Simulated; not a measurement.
# Dielectric response of CdF2 (111) films, part 3 of 5

Aim: the electronic and static ε of fluorite CdF2 (111) from films of several thicknesses in a field.

Plane-wave DFT, PBE, built-in PAW (the session's first sound run).

So far. Step 9 (Relaxing the slab, 9 atoms, units 3): The gap is 3.19 eV, with the valence edge 8.38 eV and the conduction edge 5.19 eV under the upper vacuum level. Step 10 (Atoms held, 9 atoms, units 3, field 0.05 V/Å): The dipole is 0.0221 e·Å, and the gap on the mesh 3.152 eV.

### 11. Single point, 9 atoms, units 3, field -0.05 V/Å

input.yaml reads:

```yaml
crystal:
  lattice:
    - [3.8113055512, 2.9e-09, 0.0]
    - [-1.9056527781, 3.3006874275, 0.0]
    - [0.0, 0.0, 25.7797948773]
  atoms:
    - { symbol: F, position: [0.6666666667, 0.3333333333, 0.3415294211] }
    - { symbol: Cd, position: [0.3333333333, 0.6666666667, 0.3740319784] }
    - { symbol: F, position: [0.0, 0.0, 0.4057829107] }
    - { symbol: F, position: [0.3333333333, 0.6666666667, 0.4681725912] }
    - { symbol: Cd, position: [0.0, 0.0, 0.4999999999] }
    - { symbol: F, position: [0.6666666667, 0.3333333333, 0.5318274087] }
    - { symbol: F, position: [0.0, 0.0, 0.5942170893] }
    - { symbol: Cd, position: [0.6666666667, 0.3333333333, 0.6259680217] }
    - { symbol: F, position: [0.3333333333, 0.6666666667, 0.658470579] }
kpoints:
  mp_grid: { grid: [12, 12, 1] }
hamiltonian:
  xc: pbe
scf:
  occupations: { method: fixed }
  convergence: { dr2_threshold: 1.0e-10 }
efield:
  axis: 3
  dipole_correction: true
  ramp_position: 0.97
  ramp_width: 0.06
  amplitude: -0.05
output:
  write_potential: true
  write_density: true
  volumetric_format: npy
```

Launch:

```bash
> dft run input.yaml --threads 4 --pin off --max-ram 8192MiB --backend cpu --events-out ev --progress --plain --runs-dir out
```

Numbers of over 12 decimals in the logs are rounded to 6 here.

The log of the run:

```text
[...]
Crystal: 9 atoms, lattice volume = 324.308 Å³
Basis set: ecut = 420 eV, 6339 PW (Γ)
Bands: 62, of which v1, the nominal top of the filled ones, is band 51 counted from 1 (50 counted from 0)
Symmetry: 6 space group operations
k-points: 19 of 144 (time reversal used)
[...]
k-point 0: bands = [... 47 lower, -3.3320, -3.3320, -3.2117, -3.2117, 0.1464, 0.9364, 2.3617, 4.6795, ... 7 higher]
  k-point 1: bands = [... 47 lower, -3.3532, -3.3187, -3.2388, -3.2002, 0.3605, 1.0931, 2.4644, 4.7708, ... 7 higher]
  k-point 2: bands = [... 47 lower, -3.3867, -3.2911, -3.2803, -3.1660, 0.9232, 1.5265, 2.7585, 5.0381, ... 7 higher]
  k-point 18: bands = [... 47 lower, -3.3176, -3.1985, -3.1501, -3.1061, 3.9744, 4.0998, 4.4963, 7.1712, ... 7 higher]
[key lines of the parts left out:]
SCF converged after 13 iterations
Free energy (F): -29616.087282 eV
Fermi energy:    -3.005951 eV
Dipole field:    D = -0.012353 V/Å  (p = -0.022140 e·Å, saw-weighted, corrected)
```

Wall time 16 s (4 threads of Arm Neoverse V1, shared host); peak memory 0.91 GiB; 61 s of CPU time.

The dipole is -0.0221 e·Å, and the gap on the mesh 3.152 eV.

### 12. Response with the atoms held, 9 atoms, units 3

This step: plane-wave DFT, PBE, built-in PAW; response to a field along the normal, atoms held.

Local field over the applied field, running mean. From the potentials at -0.05 and 0.05 V/Å; running mean over 3.112 Å, taken twice. Local field over applied field against z:

```
z (Å)  local field over applied field
    4                           0.999
    6                           0.954
    8                           0.676
   10                           0.393
   12                           0.351
   14                           0.350
   16                           0.410
   18                           0.716
   20                           0.967
```

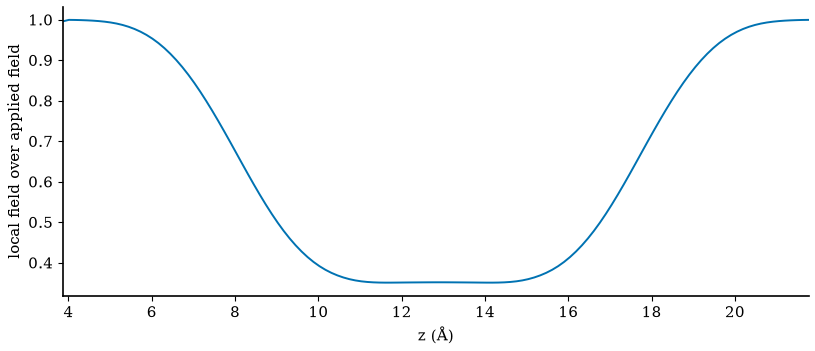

Local field over applied field, plotted against z.

The induced dipole is that of a conductor 6.37 Å thick.

### 13. Field on, atoms free, 9 atoms, units 3, field 0.05 V/Å

This step: plane-wave DFT, PBE, built-in PAW.

The same pair of relaxations in the field for this thickness.

Changes to input.yaml since step 11:

```diff
@@ -27,3 +27,6 @@
   ramp_width: 0.06
-  amplitude: -0.05
+  amplitude: 0.05
+relax:
+  f_tol: 0.0006
+  max_steps: 70
 output:
```

The log of the run:

```text
[...]
Crystal: 9 atoms, lattice volume = 324.308 Å³
Basis set: ecut = 420 eV, 6339 PW (Γ), exchange–correlation on 54×54×360 points (8 copies of the dense FFT grid, shifted against one another)
Bands: 62, of which v1, the nominal top of the filled ones, is band 51 counted from 1 (50 counted from 0)
Symmetry: 6 space group operations
k-points: 19 of 144 (time reversal used)
[...]
- { symbol: Cd, position: [0.333333, 0.666667, 0.374137] }
    - { symbol: F, position: [0, 0, 0.405745] }
    - { symbol: F, position: [0.333333, 0.666667, 0.468138] }
    - { symbol: Cd, position: [0, 0, 0.500104] }
    - { symbol: F, position: [0.666667, 0.333333, 0.531802] }
    - { symbol: F, position: [0, 0, 0.594190] }
    - { symbol: Cd, position: [0.666667, 0.333333, 0.626074] }
    - { symbol: F, position: [0.333333, 0.666667, 0.658378] }
[key lines of the parts left out:]
SCF converged after 7 iterations
Free energy (F): -29616.087054 eV
Fermi energy:    -3.034914 eV
Dipole field:    D = 0.017868 V/Å  (p = 0.032024 e·Å, saw-weighted, corrected)
```

It took 29 s on 4 threads; peak memory 0.84 GiB.

No atom moved by 0.005 Å in the relaxation.

The relaxation took 3 steps and lowered the energy by 2.5e-4 eV; the largest force on the free atoms ends at 9.3e-5 eV/Å.

The dipole is 0.0320 e·Å, and the gap on the mesh 3.184 eV.

### 14. Relaxing in the field, 9 atoms, units 3, field -0.05 V/Å

The opposite sign, again from the field-free geometry; the difference of the two cancels what relaxes without a field.

Changes to input.yaml since step 13:

```diff
@@ -27,3 +27,3 @@
   ramp_width: 0.06
-  amplitude: 0.05
+  amplitude: -0.05
 relax:
```

The log of the run:

```text
[...]
Crystal: 9 atoms, lattice volume = 324.308 Å³
Basis set: ecut = 420 eV, 6339 PW (Γ), exchange–correlation on 54×54×360 points (8 copies of the dense FFT grid, shifted against one another)
Bands: 62, of which v1, the nominal top of the filled ones, is band 51 counted from 1 (50 counted from 0)
Symmetry: 6 space group operations
k-points: 19 of 144 (time reversal used)
[...]
- { symbol: Cd, position: [0.333333, 0.666667, 0.373926] }
    - { symbol: F, position: [0, 0, 0.405810] }
    - { symbol: F, position: [0.333333, 0.666667, 0.468198] }
    - { symbol: Cd, position: [0, 0, 0.499896] }
    - { symbol: F, position: [0.666667, 0.333333, 0.531862] }
    - { symbol: F, position: [0, 0, 0.594255] }
    - { symbol: Cd, position: [0.666667, 0.333333, 0.625863] }
    - { symbol: F, position: [0.333333, 0.666667, 0.658568] }
[key lines of the parts left out:]
SCF converged after 7 iterations
Free energy (F): -29616.087054 eV
Fermi energy:    -3.034914 eV
Dipole field:    D = -0.017868 V/Å  (p = -0.032024 e·Å, saw-weighted, corrected)
```

Elapsed: 29 s, on 4 threads; peak memory 0.83 GiB; 1.9 min of CPU time.

No atom moved by 0.005 Å in the relaxation.

The relaxation took 3 steps and lowered the energy by 2.5e-4 eV; the largest force on the free atoms ends at 9.3e-5 eV/Å.

The dipole is -0.0320 e·Å, and the gap on the mesh 3.184 eV.

### 15. Response with the atoms relaxed, 9 atoms, units 3

This step: plane-wave DFT, PBE, built-in PAW; response to a field along the normal, atoms relaxed.

Local field over the applied field, running mean. From the potentials at -0.05 and 0.05 V/Å; running mean over 3.112 Å, taken twice. Local field over applied field against z:

| z (Å) | local field over applied field |
| --- | --- |
| 4 | 0.999 |
| 5 | 0.989 |
| 6 | 0.943 |
| 7 | 0.797 |
| 8 | 0.516 |
| 9 | 0.269 |
| 10 | 0.0917 |
| 11 | 0.0783 |
| 12 | 0.0675 |
| 13 | 0.0832 |
| 14 | 0.0667 |
| 15 | 0.0837 |
| 16 | 0.103 |
| 17 | 0.334 |
| 18 | 0.575 |
| 19 | 0.851 |
| 20 | 0.949 |
| 21 | 0.994 |

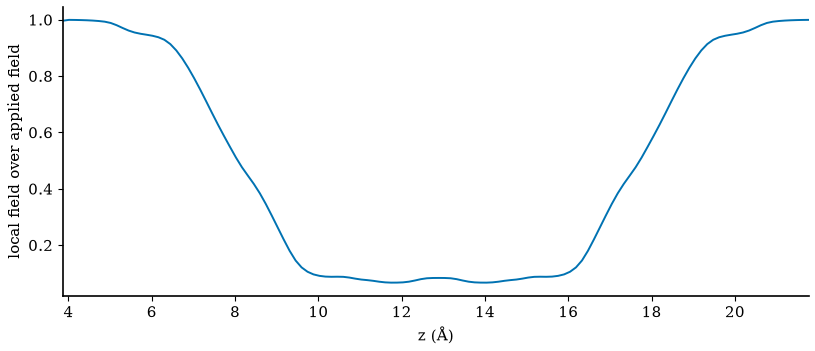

Local field over applied field, plotted against z.

The induced dipole is that of a conductor 9.21 Å thick.

### 16. Relaxation, 15 atoms, units 5

This step: plane-wave DFT, PBE, built-in PAW.

System of this step: CdF2 (111), 5 units. The cell holds 15 atoms: 10 F and 5 Cd. Its edges and angles: a = 3.811 Å, b = 3.811 Å, c = 32.004 Å, α = 90.0°, β = 90.0°, γ = 120.0°. It derives from CdF2 (fluorite CdF2). Vacuum lies along c.

The next thickness, treated alike, so that differences show the interior and the faces cancel.

input.yaml reads:

```yaml
crystal:
  lattice:
    - [3.81130555, 0.0, 0.0]
    - [-1.90565278, 3.30068743, 0.0]
    - [0.0, 0.0, 32.0036307792]
  atoms:
    - { symbol: F, position: [0.66666667, 0.33333333, 0.2812180925] }
    - { symbol: Cd, position: [0.33333333, 0.66666667, 0.3055271933] }
    - { symbol: F, position: [0.0, 0.0, 0.3298362941] }
    - { symbol: F, position: [0.33333333, 0.66666667, 0.3784544958] }
    - { symbol: Cd, position: [0.0, 0.0, 0.4027635967] }
    - { symbol: F, position: [0.66666667, 0.33333333, 0.4270726975] }
    - { symbol: F, position: [0.0, 0.0, 0.4756908992] }
    - { symbol: Cd, position: [0.66666667, 0.33333333, 0.5] }
    - { symbol: F, position: [0.33333333, 0.66666667, 0.5243091008] }
    - { symbol: F, position: [0.66666667, 0.33333333, 0.5729273025] }
    - { symbol: Cd, position: [0.33333333, 0.66666667, 0.5972364033] }
    - { symbol: F, position: [0.0, 0.0, 0.6215455042] }
    - { symbol: F, position: [0.33333333, 0.66666667, 0.6701637059] }
    - { symbol: Cd, position: [0.0, 0.0, 0.6944728067] }
    - { symbol: F, position: [0.66666667, 0.33333333, 0.7187819075] }
kpoints:
  mp_grid: { grid: [12, 12, 1] }
hamiltonian:
  xc: pbe
scf:
  occupations: { method: fixed }
  convergence: { dr2_threshold: 1.0e-09 }
efield:
  axis: 3
  dipole_correction: true
  ramp_position: 0.97
  ramp_width: 0.06
relax:
  f_tol: 0.003
  max_steps: 100
output:
  eigenvalues: true
  dos: { projected: true, e_range: [-7, 7] }
  write_potential: true
  write_density: true
  volumetric_format: npy
checkpoint:
  write: rel5.run
  compress: false
  write_wavefunctions: false
```

The log of the run:

```text
[...]
Crystal: 15 atoms, lattice volume = 402.603 Å³
Basis set: ecut = 420 eV, 7835 PW (Γ), exchange–correlation on 54×54×432 points (8 copies of the dense FFT grid, shifted against one another)
Bands: 102, of which v1, the nominal top of the filled ones, is band 85 counted from 1 (84 counted from 0)
Symmetry: 6 space group operations
[...]
- { symbol: F, position: [0.666667, 0.333333, 0.575835] }
    - { symbol: Cd, position: [0.333333, 0.666667, 0.601486] }
    - { symbol: F, position: [4.4653845111015355e-18, 2.000574761681806e-18, 0.627121] }
    - { symbol: F, position: [0.333333, 0.666667, 0.677378] }
    - { symbol: Cd, position: [6.784035294841583e-18, 3.0393731512878664e-18, 0.702943] }
    - { symbol: F, position: [0.666667, 0.333333, 0.729134] }
[key lines of the parts left out:]
SCF converged after 8 iterations
Free energy (F): -49360.413148 eV
Fermi energy:    -1.204597 eV
Dipole field:    D = 0.000000 V/Å  (p = 0.000000 e·Å, saw-weighted, corrected)
Work function:   Φ+ = 8.3809 eV   Φ− = 8.3810 eV
```

Run time: 2.6 min. Hardware: 4 threads; peak memory 1.4 GiB; 10 min of CPU time.

Step by step:

```
step  energy less that of the first step (eV)  largest force component (eV/Å)
   1                                   0.0000                          0.2454
   2                                  -0.0904                          0.1272
   3                                  -0.1175                          0.0547
   4                                  -0.1206                          0.0048
   5                                  -0.1206                          0.0021
```

The run keeps the 6 symmetry operations that it works with, so distortions that break them were not tested.

The atoms that moved most (Å):

| atom | dx | dy | dz | length |
| --- | --- | --- | --- | --- |
| F1 | 0.000 | 0.000 | -0.331 | 0.331 |
| F15 | 0.000 | 0.000 | 0.331 | 0.331 |
| Cd14 | 0.000 | 0.000 | 0.271 | 0.271 |
| Cd2 | 0.000 | 0.000 | -0.271 | 0.271 |
| F3 | 0.000 | 0.000 | -0.231 | 0.231 |
| F13 | 0.000 | 0.000 | 0.231 | 0.231 |
| F4 | 0.000 | 0.000 | -0.178 | 0.178 |
| F12 | 0.000 | 0.000 | 0.178 | 0.178 |

Running mean over 3.112 Å of the planar mean; the ramp of the sawtooth is left out. Table of electron's electrostatic potential energy less the highest filled level by z:

```
z (Å)  electron's electrostatic potential energy less the highest filled level (eV)
    4                                                                          8.38
    6                                                                          8.36
    8                                                                          4.15
   10                                                                         0.540
   12                                                                         0.619
   14                                                                         0.698
   16                                                                         0.293
   18                                                                         0.698
   20                                                                         0.617
   22                                                                         0.542
   24                                                                          4.14
   26                                                                          8.35
   28                                                                          8.38
```

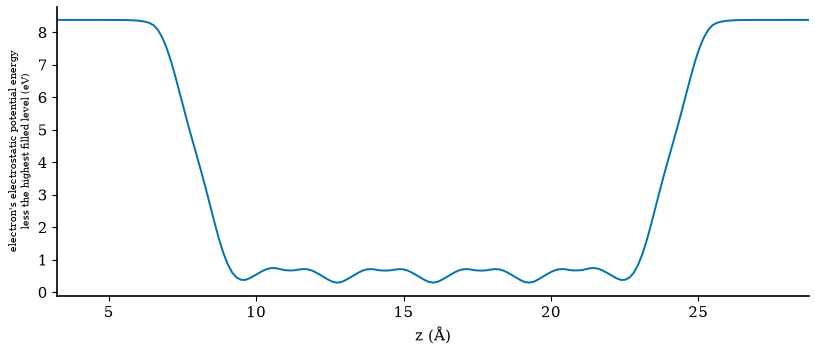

Electron's electrostatic potential energy less the highest filled level against z.

The relaxation took 5 steps and lowered the energy by 0.12 eV; the largest force on the free atoms ends at 0.0021 eV/Å.

The gap is 3.10 eV, with the valence edge 8.38 eV and the conduction edge 5.29 eV under the upper vacuum level.

### 17. Single point, 15 atoms, units 5, field 0.05 V/Å

input.yaml reads:

```yaml
crystal:
  lattice:
    - [3.8113055512, 2.9e-09, 0.0]
    - [-1.9056527781, 3.3006874275, 0.0]
    - [0.0, 0.0, 32.0036307792]
  atoms:
    - { symbol: F, position: [0.6666666667, 0.3333333333, 0.2708663291] }
    - { symbol: Cd, position: [0.3333333333, 0.6666666667, 0.2970568671] }
    - { symbol: F, position: [0.0, 0.0, 0.3226222967] }
    - { symbol: F, position: [0.3333333333, 0.6666666667, 0.3728791589] }
    - { symbol: Cd, position: [0.0, 0.0, 0.3985142202] }
    - { symbol: F, position: [0.6666666667, 0.3333333333, 0.424164806] }
    - { symbol: F, position: [0.0, 0.0, 0.4743518628] }
    - { symbol: Cd, position: [0.6666666667, 0.3333333333, 0.5000000017] }
    - { symbol: F, position: [0.3333333333, 0.6666666667, 0.5256481358] }
    - { symbol: F, position: [0.6666666667, 0.3333333333, 0.5758351937] }
    - { symbol: Cd, position: [0.3333333333, 0.6666666667, 0.601485783] }
    - { symbol: F, position: [0.0, 0.0, 0.6271208391] }
    - { symbol: F, position: [0.3333333333, 0.6666666667, 0.6773777012] }
    - { symbol: Cd, position: [0.0, 0.0, 0.7029431341] }
    - { symbol: F, position: [0.6666666667, 0.3333333333, 0.7291336707] }
kpoints:
  mp_grid: { grid: [12, 12, 1] }
hamiltonian:
  xc: pbe
scf:
  occupations: { method: fixed }
  convergence: { dr2_threshold: 1.0e-10 }
efield:
  axis: 3
  dipole_correction: true
  ramp_position: 0.97
  ramp_width: 0.06
  amplitude: 0.05
output:
  write_potential: true
  write_density: true
  volumetric_format: npy
```

The log of the run:

```text
[...]
Crystal: 15 atoms, lattice volume = 402.603 Å³
Basis set: ecut = 420 eV, 7835 PW (Γ)
Bands: 102, of which v1, the nominal top of the filled ones, is band 85 counted from 1 (84 counted from 0)
Symmetry: 6 space group operations
k-points: 19 of 144 (time reversal used)
[...]
k-point 0: bands = [... 81 lower, -1.5126, -1.5126, -1.3225, -1.3225, 1.8766, 2.2963, 2.9987, 3.9298, ... 13 higher]
  k-point 1: bands = [... 81 lower, -1.5250, -1.4986, -1.3498, -1.3110, 2.1006, 2.4864, 3.1459, 4.0414, ... 13 higher]
  k-point 2: bands = [... 81 lower, -1.5032, -1.4580, -1.4032, -1.2770, 2.6829, 2.9992, 3.5578, 4.3609, ... 13 higher]
  k-point 18: bands = [... 81 lower, -1.3939, -1.3493, -1.2692, -1.2130, 5.7493, 5.9890, 6.2718, 6.3312, ... 13 higher]
[key lines of the parts left out:]
SCF converged after 14 iterations
Free energy (F): -49360.414059 eV
Fermi energy:    -1.118530 eV
Dipole field:    D = 0.016524 V/Å  (p = 0.036766 e·Å, saw-weighted, corrected)
```

The job ended after 42 s (4 threads; peak memory 1.5 GiB; 2.7 min of CPU time).

The dipole is 0.0368 e·Å, and the gap on the mesh 2.995 eV.

### 18. Atoms held, 15 atoms, units 5, field -0.05 V/Å

Changes to input.yaml since step 17:

```diff
@@ -33,3 +33,3 @@
   ramp_width: 0.06
-  amplitude: 0.05
+  amplitude: -0.05
 output:
```

The log of the run:

```text
[...]
Crystal: 15 atoms, lattice volume = 402.603 Å³
Basis set: ecut = 420 eV, 7835 PW (Γ)
Bands: 102, of which v1, the nominal top of the filled ones, is band 85 counted from 1 (84 counted from 0)
Symmetry: 6 space group operations
k-points: 19 of 144 (time reversal used)
[...]
k-point 0: bands = [... 81 lower, -1.5126, -1.5126, -1.3225, -1.3225, 1.8766, 2.2963, 2.9987, 3.9298, ... 13 higher]
  k-point 1: bands = [... 81 lower, -1.5250, -1.4986, -1.3498, -1.3110, 2.1006, 2.4864, 3.1459, 4.0414, ... 13 higher]
  k-point 2: bands = [... 81 lower, -1.5032, -1.4580, -1.4032, -1.2770, 2.6829, 2.9992, 3.5578, 4.3609, ... 13 higher]
  k-point 18: bands = [... 81 lower, -1.3939, -1.3493, -1.2692, -1.2130, 5.7493, 5.9890, 6.2718, 6.3312, ... 13 higher]
[key lines of the parts left out:]
SCF converged after 14 iterations
Free energy (F): -49360.414059 eV
Fermi energy:    -1.118527 eV
Dipole field:    D = -0.016524 V/Å  (p = -0.036765 e·Å, saw-weighted, corrected)
```

The job ended after 42 s (4 threads; peak memory 1.5 GiB).

The dipole is -0.0368 e·Å, and the gap on the mesh 2.995 eV.

### 19. Response with the atoms held, 15 atoms, units 5

This step: plane-wave DFT, PBE, built-in PAW; response to a field along the normal, atoms held.

Local field over the applied field, running mean. From the potentials at -0.05 and 0.05 V/Å; running mean over 3.112 Å, taken twice. Table of local field over applied field by z:

| z (Å) | local field over applied field |
| --- | --- |
| 4 | 0.991 |
| 5 | 0.991 |
| 6 | 0.944 |
| 7 | 0.826 |
| 8 | 0.650 |
| 9 | 0.483 |
| 10 | 0.384 |
| 11 | 0.353 |
| 12 | 0.351 |
| 13 | 0.352 |
| 14 | 0.352 |
| 15 | 0.352 |
| 16 | 0.352 |
| 17 | 0.352 |
| 18 | 0.352 |
| 19 | 0.352 |
| 20 | 0.351 |
| 21 | 0.353 |
| 22 | 0.384 |
| 23 | 0.482 |
| 24 | 0.650 |
| 25 | 0.826 |
| 26 | 0.943 |
| 27 | 0.990 |

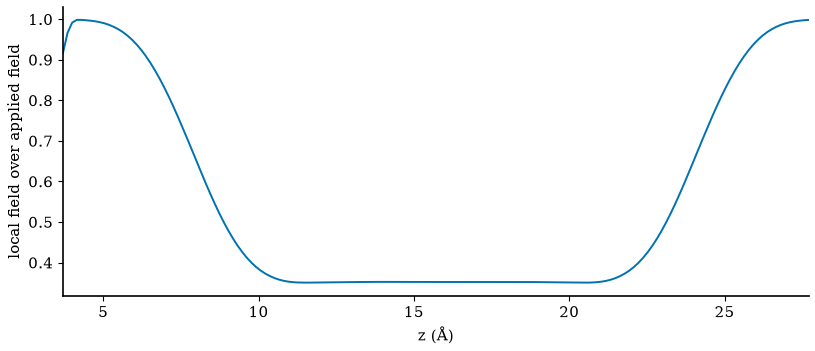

Local field over applied field, plotted against z.

The induced dipole is that of a conductor 10.58 Å thick.

### 20. Relaxing in the field, 15 atoms, units 5, field 0.05 V/Å

This step: plane-wave DFT, PBE, built-in PAW.

The same pair of relaxations in the field for this thickness.

Changes to input.yaml since step 18:

```diff
@@ -33,3 +33,6 @@
   ramp_width: 0.06
-  amplitude: -0.05
+  amplitude: 0.05
+relax:
+  f_tol: 0.0006
+  max_steps: 70
 output:
```

The log of the run:

```text
[...]
Crystal: 15 atoms, lattice volume = 402.603 Å³
Basis set: ecut = 420 eV, 7835 PW (Γ), exchange–correlation on 54×54×432 points (8 copies of the dense FFT grid, shifted against one another)
Bands: 102, of which v1, the nominal top of the filled ones, is band 85 counted from 1 (84 counted from 0)
Symmetry: 6 space group operations
k-points: 19 of 144 (time reversal used)
[...]
- { symbol: Cd, position: [0.666667, 0.333333, 0.500079] }
    - { symbol: F, position: [0.333333, 0.666667, 0.525616] }
    - { symbol: F, position: [0.666667, 0.333333, 0.575806] }
    - { symbol: Cd, position: [0.333333, 0.666667, 0.601559] }
    - { symbol: F, position: [0, 0, 0.627092] }
    - { symbol: F, position: [0.333333, 0.666667, 0.677346] }
    - { symbol: Cd, position: [0, 0, 0.703028] }
    - { symbol: F, position: [0.666667, 0.333333, 0.729051] }
[key lines of the parts left out:]
SCF converged after 7 iterations
Free energy (F): -49360.414464 eV
Fermi energy:    -1.196596 eV
Dipole field:    D = 0.023652 V/Å  (p = 0.052623 e·Å, saw-weighted, corrected)
```

The job ended after 77 s (4 threads; peak memory 1.3 GiB).

The relaxation took 3 steps and lowered the energy by 4.0e-4 eV; the largest force on the free atoms ends at 2.3e-4 eV/Å.

The dipole is 0.0526 e·Å, and the gap on the mesh 3.087 eV.

(Continued in part 4 of 5.)

[Logs are printed without paths, hosts, clocks, repeated set-up lines and the standing remarks that a program may print on its own settings, such as how far it seeks lower states.]

[Hosts, paths, dates, database ids (printed as entryN), source tags and the programs' standing remarks are cut or masked in the printed files.]

[Maps of the electrostatic potential energy from the program leave out the sawtooth potential of an applied field or a dipole correction, so their vacuum need not be flat; planar profiles and work functions include it.]
